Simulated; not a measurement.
# What InAs (model cell, started as layered BN type) distorts into

Aim: this structure of InAs (model cell, started as layered BN type) is to be tested for unstable modes, and one is followed downhill.

Main program and level: unnamed code; DFT r2SCAN, scalar-relativistic, plane waves, PAW; PAW set soft_1.

The structure was built from a prototype and need not be the compound's stable phase.

## 1. The starting structure

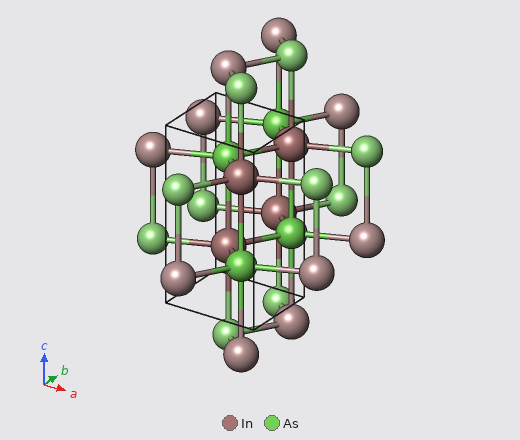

Start, viewed slightly off an axis; indium brown, arsenic green. 1×2×1 cells are drawn. Some periodic images of atoms are drawn too.

## 2. Phonons on a q mesh

The cell comes from relaxations at this level that are not shown. The mesh has a single point along some directions, so zone-edge points there are not solved. Linear response on a 2×2×1 q mesh gives force constants as far as a supercell of that size would.

input.yaml reads:

```yaml
crystal:
  lattice:
    - [4.5991165228, 0.0, 0.0]
    - [-2.2995582614, 3.9829517437, 0.0]
    - [0.0, 0.0, 6.0160170848]
  atoms:
    - { symbol: In, position: [0.3333333333, 0.6666666667, 0.25] }
    - { symbol: In, position: [0.6666666667, 0.3333333333, 0.75] }
    - { symbol: As, position: [0.6666666667, 0.3333333333, 0.25] }
    - { symbol: As, position: [0.3333333333, 0.6666666667, 0.75] }
kpoints:
  mp_grid: { grid: [12, 12, 6] }
hamiltonian:
  xc: r2scan
  pseudopotentials: { kind: paw, paw: { folder: soft_1 } }
scf:
  occupations: { method: methfessel_paxton, width: 0.2 }
output:
  eigenvalues: true
phonons:
  method: dfpt
  qmesh: [2, 2, 1]
  temperatures: { t_max: 1000, t_step: 50 }
  qpath:
    path:
      - [[0.0, 0.0, 0.0], [0.5, 0.0, 0.0], [0.33333333, 0.33333333, 0.0], [0.0, 0.0, 0.0], [0.0, 0.0, 0.5], [0.5, 0.0, 0.5], [0.33333333, 0.33333333, 0.5], [0.0, 0.0, 0.5]]
      - [[0.5, 0.0, 0.5], [0.5, 0.0, 0.0]]
      - [[0.33333333, 0.33333333, 0.5], [0.33333333, 0.33333333, 0.0]]
    npoints: 10
```

Started as:

```sh
dft run input.yaml --threads 4 --pin off --max-ram 10240MiB --backend cpu --events-out ev --progress --plain --runs-dir out
```

Numbers of over 12 decimals in the logs are rounded to 6 here.

Log:

```text
Engine: dft, x86_64-unknown-linux-gnu
Pseudopotentials: kind: paw
Pseudopotential: In, paw, valence charge 13, recommended cutoff 500 eV (meta_gga), soft_1/In.paw
Pseudopotential: As, paw, valence charge 15, recommended cutoff 500 eV (meta_gga), soft_1/As.paw
Functional definition: r2SCAN
  parameter k0 = 0.174
  parameter k1 = 0.065
  parameter a1 = 4.9479
  exchange = r2scan_x(k0 = k0, k1 = k1, a1 = a1)
  correlation = r2scan_c
Crystal: 4 atoms, lattice volume = 110.202 Å³
Basis set: ecut = 500 eV, 2787 PW (Γ), exchange–correlation on 180×180×240 points (125 copies of the dense FFT grid, shifted against one another)
Bands: 34, of which v1, the nominal top of the filled ones, is band 28 counted from 1 (27 counted from 0)
Symmetry: 24 space group operations
k-points: 242 of 864 (irreducible under 2 space group operations, time reversal used)
Non-local potential: In, projectors of the file, l = 0: 2, l = 1: 2, l = 2: 2, l = 3: 1
Non-local potential: As, projectors of the file, l = 0: 2, l = 1: 2, l = 2: 3, l = 3: 1
PAW form: soft (Blöchl's): semilocal exchange-correlation on the pseudo side does not see the compensation charge
PAW frozen core: In, regenerated for the run's functional (the file was generated under x = pbe(κ = 0.804, μ = 0.219515), c = pbe(β = 0.066725))
PAW frozen core: As, regenerated for the run's functional (the file was generated under x = pbe(κ = 0.804, μ = 0.219515), c = pbe(β = 0.066725))
PAW one-centre angular grid: In, 590 points (default); XC on 160 Gauss nodes
PAW one-centre angular grid: As, 590 points (default); XC on 160 Gauss nodes
Initial density: superposition of atomic densities (chi_scale 0.1, normalization cell, long waves kept (reshape's long-wave potential 0.00 eV rms))
Initial wavefunctions: pseudopotential atomic-orbital guess
Functional: x = r2scan, c = r2scan; τ floored in thin density (d = 2e-4 eV/Å³)
iter 1 solved again at ethr=1.57e-3 eV; its pass at ethr=3.10e-3 eV (dr2=8.81e-1 eV) is discarded
SCF iter   1: F=—  HF=-20953.424088 eV  |F-HF|=—  |Δ(HF+E_count)|=         —  Δρ=3.07e-2  dr2=8.84e-1  dr2_τ=1.59e-2  ethr=1.57e-3  ⟨swp⟩=1.0  Hψ=44417  notcnv=0
preconditioner: auto → LDOS  [metal: Δε(μ)=0.045 eV  Ē_g=14.529 eV  σ=0.200 eV  W_gap=0.19  n_scr=22 (ndim 8)  ℏωp=21.2 eV  f_vac=0.058  D(μ)=1.71/eV (n_scr^D=8)  β→1.0]
SCF iter   2: F=—  HF=-20953.415826 eV  |F-HF|=—  |Δ(HF+E_count)|=   8.26e-3  S|Δr|=    0.00e0  Δρ=4.91e-3  dr2=1.39e-2  dr2_τ=1.18e-3  ethr=1.57e-3  ⟨swp⟩=2.4  Hψ=11710  notcnv=0
SCF iter   3: F=—  HF=-20953.422696 eV  |F-HF|=—  |Δ(HF+E_count)|=   6.87e-3  S|Δr|=    0.00e0  Δρ=2.30e-3  dr2=4.81e-3  dr2_τ=5.92e-5  ethr=2.47e-5  ⟨swp⟩=2.0  Hψ=15062  notcnv=0
SCF iter   4: F=—  HF=-20953.419524 eV  |F-HF|=—  |Δ(HF+E_count)|=   3.17e-3  S|Δr|=    0.00e0  Δρ=7.53e-4  dr2=4.77e-4  dr2_τ=4.91e-6  ethr=8.58e-6  ⟨swp⟩=2.0  Hψ=15012  notcnv=0
SCF iter   5: F=—  HF=-20953.419419 eV  |F-HF|=—  |Δ(HF+E_count)|=   1.05e-4  S|Δr|=    0.00e0  Δρ=1.53e-4  dr2=4.12e-5  dr2_τ=4.24e-7  ethr=8.51e-7  ⟨swp⟩=2.0  Hψ=12566  notcnv=0
SCF iter   6: F=—  HF=-20953.419389 eV  |F-HF|=—  |Δ(HF+E_count)|=   2.99e-5  S|Δr|=    0.00e0  Δρ=4.87e-5  dr2=2.97e-6  dr2_τ=2.90e-8  ethr=7.36e-8  ⟨swp⟩=2.0  Hψ=15016  notcnv=0
SCF iter   7: F=—  HF=-20953.419389 eV  |F-HF|=—  |Δ(HF+E_count)|=   3.24e-7  S|Δr|=    0.00e0  Δρ=6.71e-6  dr2=4.03e-8  dr2_τ=9.35e-10  ethr=5.31e-9  ⟨swp⟩=2.0  Hψ=15035  notcnv=0
SCF iter   8: F=—  HF=-20953.419389 eV  |F-HF|=—  |Δ(HF+E_count)|=   4.69e-8  S|Δr|=    0.00e0  Δρ=1.15e-6  dr2=7.60e-10  dr2_τ=4.32e-11  ethr=7.19e-11  ⟨swp⟩=2.0  Hψ=15059  notcnv=0
SCF iter   9: F=—  HF=-20953.419389 eV  |F-HF|=—  |Δ(HF+E_count)|=   2.39e-9  S|Δr|=    0.00e0  Δρ=1.38e-7  dr2=1.19e-11  dr2_τ=5.56e-13  ethr=1.36e-12  ⟨swp⟩=2.0  Hψ=15075  notcnv=0
SCF iter  10: F=-20953.419389 eV  HF=-20953.419389 eV  |F-HF|=7.28e-12  |Δ(HF+E_count)|=  2.91e-11  S|Δr|=    0.00e0  Δρ=1.63e-8  dr2=1.29e-13  dr2_τ=6.27e-15  ethr=1.00e-12  ⟨swp⟩=5.9  Hψ=31617  notcnv=0
the search or the solves at the SCF's close seem to have found levels that the self-consistency loop had missed (the run counts 4). By its estimate they hold under 1e-12 electrons; where the run keeps them, the occupations were computed again with them
SCF 1 converged in 10 iterations: F = -20953.419389 eV  dr2 = 1.29e-13
  greatest PAW one-centre occupation: 0.999 electrons in one spin orbital (limit 2), on the As atom at site 3 (counted from 0), in its partial waves of l = 2
phonons: the bands overlap, so this run is a metal and interpolates without the dipole-dipole term. If the crystal is really an insulator or semiconductor, its LO-TO splitting is missing
DFPT response loops at Γ: preconditioner auto → Kerker (q_TF=auto, 2.437 Å⁻¹) (partly filled bands, converged f_vac=0.117); β = 1.00, the filter's whole step (`scf.mixing.beta` (0.50) is not read by the response loops under this deck's `scf.mixing.preconditioner`; to damp them name `kerker` or `kerker_dos`, under which they read `scf.mixing.beta`, and type it under 1.00, their step now; both keys bind the ground state too); Broyden in place of MSR1
NSCF: frozen V_eff on 76 k-points
NSCF: frozen V_eff on 344 k-points
DFPT response loops at q = (0, -0.5, 0) (fractional): mixed as the last ones told, above
SCF converged after 10 iterations
Stability not checked: this state was not tested for a lower state beside it, because cold or Methfessel-Paxton smearing, or corrected tetrahedra, fill the levels in a way that the test cannot read (fill_not_monotonic; see scf.lower_state_search)
Free energy (F): -20953.419389 eV
Harris-Foulkes:  -20953.419389 eV  (|F-HF|=7.28e-12)
Internal energy: -20953.419601 eV  (E = F + TS)
E sigma→0 (E₀):  -20953.419442 eV
Entropy (-TS):   0.000212 eV (0.053 meV/atom)
Fermi energy:    7.709631 eV
--- Per-component energies (eV) ---
  E_band       = -664.194323
  E_kinetic    = 630.575205
  E_local      = -6912.667845  (includes V_loc(G=0)·N_el)
  E_nonlocal   = -131.116496
  E_hartree    = 3447.220082
  E_xc         = -394.331552
  E_vxc        = -344.270276  (∫ρ·V_xc dr)
  E_paw        = -12521.090303  (= ΣΔE_a)
  E_vpaw       = -822.261695  (= ΣTr[D̂ρ^β])
  E_aug_tail   = -0.000150  (compensation charges beyond the density's cutoff)
  E_vtau       = 21.106777  (kinetic-family band-sum trace: ∫τ·v_τ [+ j·A + Jᵃ·Aᵃ] dr)
  E_ewald      = -5071.024854
  E_core_change = -0.983689  (= ΣΔE_core)
  E_smearing   = 0.000212  (= −TS)
  E_closure    = 0.000000  (closes the sum)
  Σ components = -20953.419389   (vs F -20953.419389, Δ=0.00e0)
--- Band table (eV; the first three rows and the last of 242) ---
  k-point 0: bands = [... 24 lower, 5.6414, 5.6414, 7.2017, 7.2017, 7.5507, 7.9494, 10.9659, 10.9659, ... 2 higher]
  k-point 1: bands = [... 24 lower, 5.7329, 5.8511, 6.5148, 7.0864, 7.0864, 9.1046, 10.9775, 10.9775, ... 2 higher]
  k-point 2: bands = [... 24 lower, 5.9920, 5.9920, 6.7749, 6.7749, 6.8182, 9.7339, 11.1160, 11.1160, ... 2 higher]
  k-point 241: bands = [... 24 lower, 4.5494, 4.5494, 7.6123, 7.6123, 10.6910, 10.6910, 11.3785, 11.3785, ... 2 higher]
--- Phonons (Γ-DFPT): 4 representative perturbations + reference, on 242 of 864 k-points (Σ response iterations 34) ---
  k mesh reduced under 2 symmetry operations, with k and −k counted as one. Each operation leaves every solved perturbation unchanged. A smaller set is not considered because the functional reads the kinetic-energy density
  ASR residual: 1.666e-4 → 0.000e0 eV/Å²; symmetrization residual: 1.204e-4 eV/Å²
  ASR residual per site (eV/Å²): 3.67e-5 3.67e-5 1.67e-4 1.67e-4
  Γ frequencies (cm⁻¹): -120.92 0.00 0.00 0.00 8.77 49.80 49.80 53.93 211.68 211.68 212.67 212.67
--- Phonons (arbitrary-q DFPT): 2 irreducible q on the 2×2×1 mesh ---
  q = [0.0000, 0.0000, 0.0000] (star 1, of the zone-centre solve; hermiticity 3.09e-5, symmetrization 7.82e-10): -120.92 -0.00 -0.00 0.00 8.77 49.80 49.80 53.93 211.68 211.68 212.67 212.67
  q = [0.0000, -0.5000, 0.0000] (star 3, 6 solved perturbations on 172 of 864 k-point pairs; hermiticity 2.69e-5, symmetrization 4.98e-13): -94.95 -58.71 28.09 56.70 59.63 60.02 134.28 139.93 181.58 191.54 199.46 209.39
  sum rule: each row above includes the acoustic sum rule's correction from the zone centre's row sums; it moved no ω² by more than (0.78 cm⁻¹)²
  mesh force constants: q→R imaginary residual 1.62e-17; ASR residual 1.666e-4 → 0.000e0 eV/Å²; symmetrization residual 1.155e-14 eV/Å²
  interpolated dispersion: 93 rows × 12 modes
  density of states and harmonic sums: on the 16×16×10 q-mesh, interpolated from the force constants of a 2×2×1 supercell (no non-analytic term)
  largest difference from the sums on the solved wave vectors: F 1.23e-1 eV, S 1.66e-4 and C_V 4.56e-5 eV/K
  zero-point energy: 0.074758 eV/cell   skipped modes (ω ≤ 0): 361, of them read as no rigid motion or as one in doubt: 358 (1.997e0 modes/cell left out, lowest -120.92 cm⁻¹)   left out of the sums: 1.67e-1 of the cell's modes: C_V's classical limit lies that fraction below 3 k_B per atom; for a crystal, a wire or a layer, F and S can be off by more, and a phonons.interpolated_qmesh denser along its periods is the remedy for the sampling
```

It took 14 min on 4 threads of Intel Xeon Platinum 8375C at 2.90GHz (Ice Lake), shared host; peak memory 5.1 GiB; 54 min of CPU time.

This step gave:

```
volume per atom                                               : 27.55 Å³
gap on the k-mesh                                             : 0 eV
sum-rule residual before enforcement                          : 1.67e-4 eV/Å²
point group                                                   : 6/mmm
highest optical mode at the zone centre (no LO-TO term)       : 212.7 cm⁻¹
lowest optical zone-centre mode                               : -120.9 cm⁻¹
lowest mode on the q mesh (acoustic modes at Γ apart)         : -120.9 cm⁻¹
highest frequency at a solved wavevector (no LO-TO term at Γ) : 212.7 cm⁻¹
```

Frequencies (cm⁻¹) solved at each irreducible wavevector; negative means imaginary. Frequencies by wavevector, by row:

```tsv
q in reciprocal lattice units	star	mode 1	mode 2	mode 3	mode 4	mode 10	mode 11	mode 12
0 0 0	1	-120.9	0	0	0	211.7	212.7	212.7
0 -0.5 0	3	-95	-58.7	28.1	56.7	191.5	199.5	209.4
```

Symmetry leaves 2 wavevectors to solve. The lowest mode among them, the acoustic zeros apart, lies at Γ and is imaginary, 120.9i cm⁻¹, so the energy falls along it.

## 3. The mode frozen in, largest atomic shift 0 Å

The mode followed lies at Γ with frequency 120.9i cm⁻¹, the softest among the wavevectors solved. At small amplitude the distorted cell has space group no. 186 by a symmetry search on the positions. The undistorted cell that holds it gives the zero of energy on the same k mesh.

input.yaml, the sections that differ from step 2:

```yaml
output:
  forces: true
  stress: true
  eigenvalues: true
# crystal, kpoints, hamiltonian, scf: as in step 2
# phonons: removed
```

Log:

```text
[...]
Crystal: 4 atoms, lattice volume = 110.202 Å³
Basis set: ecut = 500 eV, 2787 PW (Γ), exchange–correlation on 144×144×180 points (64 copies of the dense FFT grid, shifted against one another)
Bands: 34, of which v1, the nominal top of the filled ones, is band 28 counted from 1 (27 counted from 0)
Symmetry: 24 space group operations
[...]
k-points: 76 of 864
[...]
k-point 0: bands = [... 24 lower, 5.6413, 5.6413, 7.2017, 7.2017, 7.5507, 7.9493, 10.9659, 10.9659, ... 2 higher]
  k-point 1: bands = [... 24 lower, 5.7328, 5.8511, 6.5147, 7.0863, 7.0863, 9.1045, 10.9775, 10.9775, ... 2 higher]
  k-point 2: bands = [... 24 lower, 5.9919, 5.9919, 6.7748, 6.7748, 6.8182, 9.7339, 11.1160, 11.1160, ... 2 higher]
  k-point 75: bands = [... 24 lower, 4.1954, 4.1954, 7.8485, 7.8485, 10.6699, 10.6699, 12.1148, 12.1148, ... 2 higher]
[key lines of the parts left out:]
SCF converged after 7 iterations
Free energy (F): -20953.419388 eV
Fermi energy:    7.709564 eV
P = ⅓ Tr σ = -0.0028 GPa (-0.028 kbar)
```

Wall time 6 s (4 threads); peak memory 1 GiB.

This step gave:

| Quantity | Value |
| --- | --- |
| pressure | -0.002778 GPa |
| energy from the undistorted cell | 0 meV/atom |

The run ends at a pressure of 0.00 GPa.

## 4. The mode frozen in, largest atomic shift 0.22 Å

The atoms are moved along the unstable eigenvector, the largest shift by 0.22 Å, with the cell fixed.

input.yaml, the sections that differ from step 3:

```yaml
crystal:
  lattice:
    - [4.5991165228, 0.0, 0.0]
    - [-2.2995582614, 3.9829517437, 0.0]
    - [0.0, 0.0, 6.0160170848]
  atoms:
    - { symbol: In, position: [0.3333333333, 0.6666666667, 0.2261377904] }
    - { symbol: In, position: [0.6666666667, 0.3333333333, 0.7261377904] }
    - { symbol: As, position: [0.6666666667, 0.3333333333, 0.2865690451] }
    - { symbol: As, position: [0.3333333333, 0.6666666667, 0.7865690451] }
# kpoints, hamiltonian, scf, output: as in step 3
```

Log:

```text
[...]
Crystal: 4 atoms, lattice volume = 110.202 Å³
Basis set: ecut = 500 eV, 2787 PW (Γ), exchange–correlation on 144×144×180 points (64 copies of the dense FFT grid, shifted against one another)
Bands: 34, of which v1, the nominal top of the filled ones, is band 28 counted from 1 (27 counted from 0)
Symmetry: 12 space group operations
[...]
k-point 0: bands = [... 24 lower, 5.6250, 6.0715, 7.2983, 7.2983, 7.5379, 7.8645, 10.9270, 10.9270, ... 2 higher]
  k-point 1: bands = [... 24 lower, 5.7205, 6.3380, 6.4659, 7.1695, 7.1695, 9.0024, 10.9493, 10.9493, ... 2 higher]
  k-point 2: bands = [... 24 lower, 5.9921, 5.9921, 6.8273, 6.8273, 7.1628, 9.6033, 11.1131, 11.1131, ... 2 higher]
  k-point 75: bands = [... 24 lower, 4.2685, 4.2685, 7.4605, 7.4605, 11.1341, 11.1341, 11.9396, 11.9396, ... 2 higher]
[key lines of the parts left out:]
SCF converged after 7 iterations
Free energy (F): -20953.609079 eV
Fermi energy:    7.547387 eV
P = ⅓ Tr σ = 1.1645 GPa (11.645 kbar)
```

It took 9.7 s on 4 threads; peak memory 0.97 GiB; 38 s of CPU time.

This step gave:

| Property | Result |
| --- | --- |
| pressure | 1.165 GPa |
| energy from the undistorted cell | -47.47 meV/atom |

The energy, extrapolated to zero smearing, is -47.47 meV/atom against the undistorted cell.

The run ends at a pressure of 1.16 GPa, with forces up to 0.18 eV/Å.

## 5. Energy along the mode, all amplitudes (two of the runs are shown above)

An imaginary frequency means negative curvature, so the energy should fall and then rise again as anharmonic terms take over.

Numbers from this step:

```yaml
depth_at_the_lowest_point_sampled: 47.47 meV/atom
largest_atomic_shift_at_that_point: 0.22 Å
```

Energy from the parent against largest atomic shift:

```tsv
largest atomic shift (Å)	energy from the parent (meV/atom)
0.000	0
0.040	-2.63
0.080	-10.0
0.140	-26.8
0.220	-47.5
0.320	-23.6
0.450	235
```

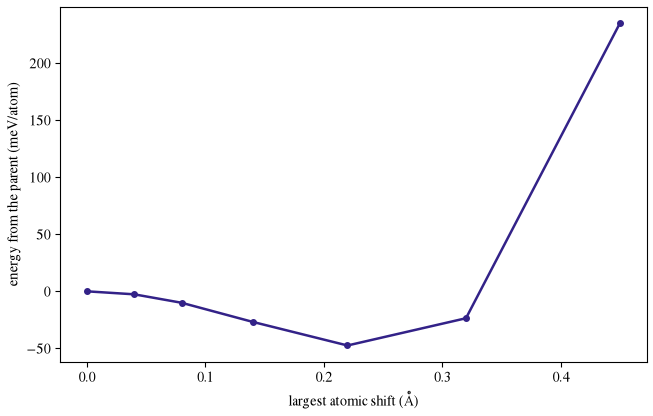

Energy from the parent against largest atomic shift.

Displacement at unit largest shift by atom:

```tsv
atom	x (Å)	y (Å)	z (Å)	size
In1	0.00	0.00	-0.65	0.65
In2	0.00	0.00	-0.65	0.65
As3	0.00	0.00	1.00	1.00
As4	0.00	0.00	1.00	1.00
```

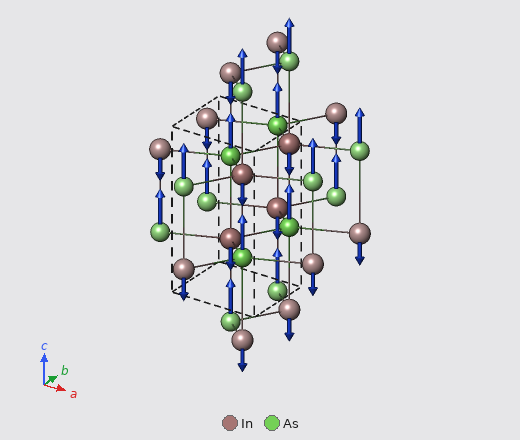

Displacement at unit largest shift as arrows, the longest 1 Å. 1×2×1 cells are drawn. Some periodic images of atoms are drawn too.

The lowest of the steps tried is at 0.22 Å, 47.5 meV/atom below the parent; the bottom of the well need not coincide with a step.

(Continued in part 2 of 2.)

[Logs are printed without paths, hosts, clocks, repeated set-up lines and the standing remarks that a program may print on its own settings, such as how far it seeks lower states.]

[Hosts, paths, dates, database ids (printed as entryN), source tags and the programs' standing remarks are cut or masked in the printed files.]
